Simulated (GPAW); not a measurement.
# Se K ELNES/XANES of zinc-blende (ZnSe)₁₋ₓ(CdSe)ₓ at x = 0.25 from DFT, part 2 of 3

What does the Se K edge look like in zinc-blende (ZnSe)₁₋ₓ(CdSe)ₓ at x = 0.25?

GPAW 26.7.0; X-ray absorption from dipole matrix elements to empty bands, plane-wave PAW revPBE.

So far. Step 3 (Ground state of the crystal): The mesh shows a gap of 1.10 eV. The excited electron is kept all the same, so that all members of the series, with or without a gap, are treated alike.

## 5. Spectrum with XCH, Se atom 2

The holes are 8.2 Å apart. In GPAW the data set carries the hole's charge, so charge=0 means a charged cell and charge=-1 a neutral one. The excited electron is kept in the cell, where it fills the lowest empty states and screens the hole. After the field has converged, empty bands are computed with the density fixed and the dipole matrix elements are summed.

The absorber has 2 Zn at 2.46 Å, 1 Zn at 2.47 Å and 1 Cd at 2.60 Å (distorted tetrahedral).

Contents of xas.py:

```python
import numpy as np
from ase import Atoms
from ase.parallel import parprint, paropen
from gpaw import GPAW, PW, FermiDirac, Mixer, MixerDif, setup_paths
from gpaw.test import gen
setup_paths.insert(0, '.')
gen('Se', name='fch1s', xcname='revPBE', corehole=(1, 0, 1), write_xml=True)
from gpaw.mpi import world
world.barrier()

atoms = Atoms('ZnSeZnSeZnSeZnSeCdSeZnSeCdSeZnSe',
    cell=[[0, 5.7635, 5.7635],
     [5.7635, 0, 5.7635],
     [5.7635, 5.7635, 0]],
    scaled_positions=[[0.0012237, 0.9990495, 0.9990189],
     [0.1068998, 0.1309042, 0.1308053],
     [0.0012708, 0.0007664, 0.5008828],
     [0.1255087, 0.1259242, 0.6256815],
     [0.0023555, 0.499742, 0.9978231],
     [0.1085847, 0.6301596, 0.1305318],
     [0.0024175, 0.5008285, 0.5005234],
     [0.1272542, 0.6259113, 0.6247547],
     [0.4975288, 0.0029015, 0.9976816],
     [0.6365317, 0.1125963, 0.1376877],
     [0.498688, 0.9985963, 0.5024056],
     [0.6314369, 0.1307274, 0.6070758],
     [0.4990523, 0.5017072, 0.0006328],
     [0.6376533, 0.6142242, 0.1379262],
     [0.5008313, 0.499375, 0.5027843],
     [0.6320669, 0.6299149, 0.6098182]],
    pbc=True)
atoms.calc = calc = GPAW(legacy_gpaw=True, mode=PW(400, force_complex_dtype=True), xc='revPBE', setups={1: 'fch1s'},
    kpts={'size': (3, 3, 3), 'gamma': True}, occupations=FermiDirac(0.04),
    charge=-1, mixer=Mixer(0.1, 5, 50), maxiter=150,
    convergence={'density': 0.0001, 'eigenstates': 1e-6}, txt='scf.txt')
energy = atoms.get_potential_energy() + calc.get_reference_energy()
ef = calc.get_fermi_level()
out = dict(energy=energy, fermi=ef, forces=atoms.get_forces().tolist())
parprint(f'all-electron energy {energy:.4f} eV, Fermi level {ef:.4f} eV')
ev = np.array([[calc.get_eigenvalues(k, s) for k in range(len(calc.get_ibz_k_points()))] for s in range(calc.get_number_of_spins())])
out['homo'], out['lumo'], out['counts'] = ev[ev < ef].max(), ev[ev > ef].min(), sorted(set((ev < ef).sum((0, 2)).tolist()))
out['filled'] = (ev[:, 0] < ef).sum(1).tolist()

from ase.units import Ha
from gpaw.xas import dipole_matrix_elements
nb = int(calc.get_number_of_electrons() / 2) + 196
top, nb = nb, nb + 8 + nb // 12
nscf = calc.fixed_density(kpts={'size': (4, 4, 4), 'gamma': True}, nbands=nb,
    convergence={'bands': top, 'eigenstates': 5e-3}, maxiter=60, txt='nscf.txt')
cell = atoms.cell.array
ops = [cell.T @ U.T @ np.linalg.inv(cell.T) for U in nscf.wfs.kd.symmetry.op_scc]
filled = [72]  # bands filled in the ground state, by spin
E = np.arange(-6, 30, 0.1)
fwhm = np.interp(E, [4, 25], [2.33, 3.5])
Y, X, zero, highest = 0, 0, 1e9, 1e9
for spin in range(nscf.get_number_of_spins()):
    wfs = nscf.wfs
    mine = wfs.bd.get_slice()  # this rank's bands
    A = dipole_matrix_elements(wfs.setups[1])
    eps = np.zeros((wfs.kd.nibzkpts, nb))
    d = np.zeros((3, A.shape[1], wfs.kd.nibzkpts, nb), complex)
    for kpt in wfs.kpt_u:
        if kpt.s == spin and 1 in kpt.P_ani:
            eps[kpt.k, mine] = kpt.eps_n * Ha
            d[:, :, kpt.k, mine] = (kpt.weight * wfs.nspins / 2) ** 0.5 * np.inner(A, kpt.P_ani[1])
    world.sum(eps)
    world.sum(d)
    T = np.einsum('amkn,bmkn->abkn', d, d.conj()).real
    T = sum(np.einsum('ai,ijkn,bj->abkn', R, T, R) for R in ops) / len(ops)
    empty = np.ones_like(eps, bool) & (np.arange(nb) >= filled[spin])
    zero, highest = min(zero, eps[empty].min()), min(highest, eps[:, top - 1].min())
    lines = [(eps, T, empty)] if spin == 0 else lines + [(eps, T, empty)]
for eps, T, empty in lines:
    f = np.einsum('aakn->akn', T).reshape(3, -1)
    x = eps.ravel() - zero
    w = np.interp(x, E, fwhm) / 2.35482
    g = np.exp(-0.5 * ((E[:, None] - x) / w) ** 2) / (w * (2 * np.pi) ** 0.5)
    Y = Y + (f * empty.ravel()) @ g.T
    X = X + (f * ~empty.ravel()) @ g.T
out.update(E=E.round(2).tolist(), xas=Y.tolist(), xes=X.tolist(), zero=zero, valid=highest - zero, nk=len(eps), nb=nb)
for i in range(0, len(E), 10):
    parprint(f'{E[i]:7.2f}', *(f'{v:10.3e}' for v in Y[:, i]))
import json
with paropen('out.json', 'w') as f:
    json.dump(out, f)
```

Started as:

```bash
OMP_NUM_THREADS=1 mpirun -n 4 gpaw python xas.py
```

Numbers of over 12 decimals in the logs are rounded to 6 here.

Log:

```text
Input parameters:
  charge: -1
  convergence: {density: 0.0001,
                eigenstates: 1e-06}
  kpts: {gamma: True,
         size: (3, 3, 3)}
  maxiter: 150
  mixer: {backend: pulay,
          beta: 0.1,
          method: separate,
          nmaxold: 5,
          weight: 50}
  mode: {ecut: 400.0,
         force_complex_dtype: True,
         name: pw}
  occupations: {fixmagmom: False,
                name: fermi-dirac,
                width: 0.04}
  setups: {1: fch1s}
  xc: revPBE

Initialize ...

[... PAW data sets ...]

Reference energy: -1113712.482209  # eV

Spin-paired calculation

[... convergence settings ...]
Symmetries present (total): 1
  [... symmetry matrices ...]

27 k-points: 3 x 3 x 3 Monkhorst-Pack grid
14 k-points in the irreducible part of the Brillouin zone
       k-points in crystal coordinates                weights
   0:     0.00000000    0.00000000    0.00000000          1/27
   1:     0.00000000    0.00000000    0.33333333          2/27
   2:     0.00000000    0.33333333   -0.33333333          2/27
   3:     0.00000000    0.33333333    0.00000000          2/27
   4:     0.00000000    0.33333333    0.33333333          2/27
   5:     0.33333333   -0.33333333   -0.33333333          2/27
   6:     0.33333333   -0.33333333    0.00000000          2/27
   7:     0.33333333   -0.33333333    0.33333333          2/27
   8:     0.33333333    0.00000000   -0.33333333          2/27
   9:     0.33333333    0.00000000    0.00000000          2/27
          ...
  13:     0.33333333    0.33333333    0.33333333          2/27

Wave functions: Plane wave expansion
  Cutoff energy: 400.000 eV
  Number of coefficients (min, max): 6879, 6975
  Pulay-stress correction: 0.000000 eV/Ang^3 (de/decut=0.000000)
  Using FFTW library
  Wavefunction extrapolation:
    Improved wavefunction reuse through dual PAW basis

Occupation numbers: Fermi-Dirac:
  width: 0.0400  # eV

Eigensolver
   Davidson(niter=2)

Densities:
  Coarse grid: 40*40*40 grid
  Fine grid: 80*80*80 grid
  Total Charge: 0.000000

Density mixing:
  Method: separate
  Backend: pulay
  Linear mixing parameter: 0.1
  old densities: 5
  Width of damping distribution: 1.1
  Damping of long wavelength oscillations: 50

[... Hamiltonian set-up ...]
Number of atoms: 16
Number of atomic orbitals: 104
Number of bands in calculation: 91
Number of valence electrons: 145
Bands to converge: occupied

... initialized

Initializing position-dependent things.

Density initialized from atomic densities
Creating initial wave functions:
  91 bands from LCAO basis set

                            Zn
                         Se

                Se
                     Zn            Zn
                  Se  Cd
         Se Cd         Se
                            Zn
               Se
                   Zn
                Se

       Se   Zn

Atomic positions and initial magnetic moments

Positions:
   0 Zn    11.515867    5.764898    5.765075    ( 0.0000,  0.0000,  0.0000)
   1 Se     1.508363    1.370013    1.370583    ( 0.0000,  0.0000,  0.0000)
   2 Zn     2.891255    2.894162    0.011741    ( 0.0000,  0.0000,  0.0000)
   3 Se     4.331879    4.329485    1.449134    ( 0.0000,  0.0000,  0.0000)
   4 Zn     8.631216    5.764529    2.893839    ( 0.0000,  0.0000,  0.0000)
   5 Se     4.384245    1.378148    4.257753    ( 0.0000,  0.0000,  0.0000)
   6 Zn     5.771292    2.898700    2.900458    ( 0.0000,  0.0000,  0.0000)
[...]
13 Se     4.335019    4.470052    7.215196    ( 0.0000,  0.0000,  0.0000)
  14 Zn     5.775945    5.784339    5.764689    ( 0.0000,  0.0000,  0.0000)
  15 Se     7.145202    7.157605    7.273432    ( 0.0000,  0.0000,  0.0000)

Unit cell:
           periodic     x           y           z      points  spacing
  1. axis:    yes    0.000000    5.763500    5.763500    40     0.1664
  2. axis:    yes    5.763500    0.000000    5.763500    40     0.1664
  3. axis:    yes    5.763500    5.763500    0.000000    40     0.1664

  Lengths:   8.150820   8.150820   8.150820
  Angles:   60.000000  60.000000  60.000000

Effective grid spacing dv^(1/3) = 0.1815

iter:   1   -54.091827
iter:   2   -53.154448   -0.69  -1.25
iter:   3   -51.080818   -1.04  -1.31
iter:   4   -51.090512   -1.95  -1.60
iter:   5   -51.064589c  -2.36  -1.62
iter:   6   -51.068826c  -3.10  -1.90
iter:   7   -51.053232c  -3.12  -2.33
iter:   8   -51.053745c  -3.43  -2.73
iter:   9   -51.052173c  -4.19  -2.95
iter:  10   -51.052130c  -4.88  -3.14
iter:  11   -51.052080c  -5.74  -3.32
iter:  12   -51.052129c  -5.91  -3.49
iter:  13   -51.052204c  -5.69  -3.62
iter:  14   -51.052208c  -6.52c -3.76
iter:  15   -51.052189c  -6.15c -3.82
iter:  16   -51.052196c  -7.24c -4.11c

Converged after 16 iterations.

Dipole moment: (-25.895355, -29.251593, -33.233326) |e|*Ang

Energy contributions relative to reference atoms: (reference = -1113712.482209)

Kinetic:       +162.009095
Potential:     -144.146201
External:        +0.000000
XC:             -68.526492
Entropy (-ST):   -0.019328
Local:           -0.378933
SIC:             +0.000000
--------------------------
Free energy:    -51.061860
Extrapolated:   -51.052196

Showing only first 2 kpts
 Kpt  Band  Eigenvalues  Occupancy
  0    70      3.98803    2.00000
  0    71      3.99824    2.00000
  0    72      4.87667    2.00000
  0    73      6.27634    1.98985

  1    70      3.69683    2.00000
  1    71      3.75987    2.00000
  1    72      6.07783    1.99993
[...]
Fermi level: 6.48749

No gap
No difference between direct/indirect transitions

Forces in eV/Ang:
  0 Zn   -0.71157   -0.57725   -0.50367
  1 Se    0.12340   -0.09491   -0.13713
  2 Zn    0.58590    0.71880   -0.59213
  3 Se   -0.01223   -0.02302    0.06483
  4 Zn    0.51676   -0.57881    0.72207
  5 Se    0.02049    0.07460   -0.00695
  6 Zn    0.04290    0.02950   -0.05828
[...]
13 Se   -0.05225    0.00434   -0.04020
 14 Zn    0.13978    0.03227   -0.04696
 15 Se   -0.02268    0.01271    0.02325
Scalar-relativistic atomic revPBE calculation for Se (Selenium, Z=34)
Core hole in 1s state (1s occupation: 1.0)
600 radial gridpoints.
|------------------------------------------------|
|------------------------------------------------|
[... the atom generator's iteration count ...]

Energy contributions:
-------------------------
Kinetic:    +1995.481574
XC:           -77.482639
Potential:  -3880.559657
-------------------------
Total:      -1962.560722

state      eigenvalue         ekin         rmax
-----------------------------------------------
1s^1.0 :  -474.677942   596.411018        0.029
2s^2.0 :   -62.893961   119.786899        0.161
2p^6.0 :   -56.458666   117.817713        0.128
3s^2.0 :    -8.982518    28.659067        0.489
3p^6.0 :    -6.776275    26.373243        0.482
3d^10.0:    -2.886747    21.574641        0.430
4s^2.0 :    -1.097571     4.389186        1.424
4p^4.0 :    -0.642289     3.127028        1.630
-----------------------------------------------
(units: Bohr and Hartree)

Generating PAW setup
Kinetic energy of the core from tauc = 1996.649914
Cutoffs:
rc(s)=1.600
rc(p)=1.900
rc(d)=1.600
rc(vbar)=1.440
rc(comp)=1.600
rc(nct)=1.900

Kinetic energy of the core states: 1974.195091
Charge: 1.0
Core electrons: 27.0
Valence electrons: 6.0
Pseudo-core charge: 0.682407
Shape function alpha=3.906
Pseudo-electron charge 7.106942
state    eigenvalue         norm
--------------------------------
4s(2) :    -1.097571     1.139353
*s    :    -0.097571
4p(4) :    -0.642289     1.036457
*p    :     0.357711
*d    :     0.000000
--------------------------------

Diagonalizing with gridspacing h=0.050

state   all-electron     PAW
-------------------------------
4s:      -1.097571    -1.098211
4p:      -0.642289    -0.642865
*d:                   -0.134155
*f:                   -0.020051
-------------------------------
all-electron energy -1113763.5344 eV, Fermi level 6.4875 eV
[...]
27.00  8.488e-08  8.422e-08  8.501e-08
  28.00  7.445e-08  7.399e-08  7.450e-08
  29.00  7.055e-08  7.012e-08  7.054e-08
```

The job ended after 8.3 min (4 MPI ranks of Intel Xeon Platinum 8259CL at 2.50GHz (Skylake/Cascade Lake), shared host; peak memory 0.88 GiB).

The Se K spectrum, Se atom 2, excited-electron core hole (neutral cell) (energy from the bottom of the conduction band, which holds the excited electron; intensity scaled to a mean of 1 over the first 20 eV):

| E (eV) | intensity |
| --- | --- |
| -2.0 | 0.00 |
| -0.5 | 0.05 |
| 1.0 | 0.49 |
| 2.5 | 1.27 |
| 4.0 | 1.37 |
| 5.5 | 1.39 |
| 7.0 | 1.46 |
| 8.5 | 1.15 |
| 10.0 | 0.76 |
| 11.5 | 0.61 |
| 13.0 | 0.83 |
| 14.5 | 1.02 |
| 16.0 | 1.00 |
| 17.5 | 0.94 |
| 19.0 | 0.83 |
| 20.5 | 0.85 |
| 22.0 | 0.95 |
| 23.5 | 0.97 |
| 25.0 | 1.04 |
| 26.5 | 1.04 |
| 28.0 | 0.87 |

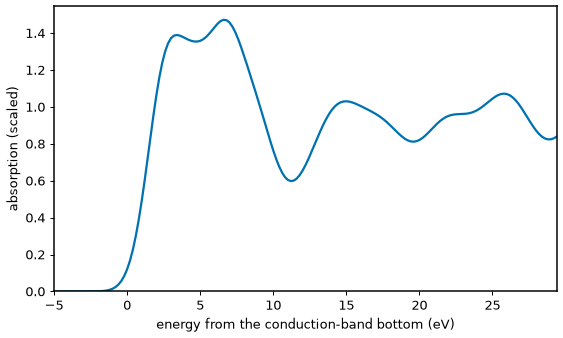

The Se K edge, Se atom 2, excited-electron core hole (neutral cell): main maxima at 3.4, 6.6 and 25.8 eV.

Main maxima below 28 eV (height): 3.4 eV (1.39), 6.6 eV (1.47), 15.0 eV (1.03) and 25.8 eV (1.07). A K edge sees empty p states on the absorber.

The energy difference (zero at 12695 eV) isn't read as a photon energy: for so heavy an absorber the terms left out (the hole's spin, the functional's error) amount to tens of eV or more.

## 6. Cell without a hole, the energy reference

The absorbing element, whose data set is made anew, changes for the next run, so it gets a reference energy of its own.

Contents of scf.py:

```python
import numpy as np
from ase import Atoms
from ase.parallel import parprint, paropen
from gpaw import GPAW, PW, FermiDirac, Mixer, MixerDif, setup_paths
from gpaw.test import gen
setup_paths.insert(0, '.')
gen('Zn', name='nch1s', xcname='revPBE', corehole=(1, 0, 0), write_xml=True)
from gpaw.mpi import world
world.barrier()

atoms = Atoms('ZnSeZnSeZnSeZnSeCdSeZnSeCdSeZnSe',
    cell=[[0, 5.7635, 5.7635],
     [5.7635, 0, 5.7635],
     [5.7635, 5.7635, 0]],
    scaled_positions=[[0.0012237, 0.9990495, 0.9990189],
     [0.1068998, 0.1309042, 0.1308053],
     [0.0012708, 0.0007664, 0.5008828],
     [0.1255087, 0.1259242, 0.6256815],
     [0.0023555, 0.499742, 0.9978231],
     [0.1085847, 0.6301596, 0.1305318],
     [0.0024175, 0.5008285, 0.5005234],
     [0.1272542, 0.6259113, 0.6247547],
     [0.4975288, 0.0029015, 0.9976816],
     [0.6365317, 0.1125963, 0.1376877],
     [0.498688, 0.9985963, 0.5024056],
     [0.6314369, 0.1307274, 0.6070758],
     [0.4990523, 0.5017072, 0.0006328],
     [0.6376533, 0.6142242, 0.1379262],
     [0.5008313, 0.499375, 0.5027843],
     [0.6320669, 0.6299149, 0.6098182]],
    pbc=True)
atoms.calc = calc = GPAW(legacy_gpaw=True, mode=PW(400, force_complex_dtype=True), xc='revPBE', setups={4: 'nch1s'},
    kpts={'size': (3, 3, 3), 'gamma': True}, occupations=FermiDirac(0.02),
    charge=0, mixer=Mixer(0.1, 5, 50), maxiter=150,
    convergence={'density': 0.0001, 'eigenstates': 1e-6}, txt='scf.txt')
energy = atoms.get_potential_energy() + calc.get_reference_energy()
ef = calc.get_fermi_level()
out = dict(energy=energy, fermi=ef, forces=atoms.get_forces().tolist())
parprint(f'all-electron energy {energy:.4f} eV, Fermi level {ef:.4f} eV')
ev = np.array([[calc.get_eigenvalues(k, s) for k in range(len(calc.get_ibz_k_points()))] for s in range(calc.get_number_of_spins())])
out['homo'], out['lumo'], out['counts'] = ev[ev < ef].max(), ev[ev > ef].min(), sorted(set((ev < ef).sum((0, 2)).tolist()))
out['filled'] = (ev[:, 0] < ef).sum(1).tolist()
import json
with paropen('out.json', 'w') as f:
    json.dump(out, f)
```

Started as:

```bash
OMP_NUM_THREADS=1 mpirun -n 4 gpaw python scf.py
```

Log:

```text
Input parameters:
  convergence: {density: 0.0001,
                eigenstates: 1e-06}
  kpts: {gamma: True,
         size: (3, 3, 3)}
  maxiter: 150
  mixer: {backend: pulay,
          beta: 0.1,
          method: separate,
          nmaxold: 5,
          weight: 50}
  mode: {ecut: 400.0,
         force_complex_dtype: True,
         name: pw}
  occupations: {fixmagmom: False,
                name: fermi-dirac,
[...]
*s    :     0.783325
4p(0) :    -0.040034     1.006928
*p    :     0.959966
3d(10):    -0.370382     0.153288
*d    :     0.629618
--------------------------------

Diagonalizing with gridspacing h=0.050

state   all-electron     PAW
-------------------------------
4s:      -0.216675    -0.216841
4p:      -0.040034    -0.040055
3d:      -0.370382    -0.371054
*f:                    0.069890
-------------------------------
all-electron energy -1126458.8869 eV, Fermi level 4.4460 eV
[key lines of the parts left out:]
Converged after 17 iterations.
Dipole moment: (-25.187715, -28.468135, -32.472352) |e|*Ang
Free energy:    -42.274578
Fermi level: 4.44595
```

Wall time 97 s (4 MPI ranks); peak memory 0.39 GiB.

Reference energy: -1126458.887 eV with the cores included.

(Continued in part 3 of 3.)

[Banner, clock and machine lines of the logs are left out without a mark of their own.]

[Logs are printed without paths, hosts, clocks, repeated set-up lines and the standing remarks that a program may print on its own settings, such as how far it seeks lower states.]

[Hosts, paths, dates, database ids (printed as entryN), source tags and the programs' standing remarks are cut or masked in the printed files.]

[Lists of maxima count a maximum above −3 eV only where it reaches 4 % of the highest in the window and stands out from its surroundings by 2 % of it (1.5 % where it reaches 55 %); shoulders and weaker maxima are passed over, and of the rest the first, up to two pre-edge ones and the few strongest are named.]
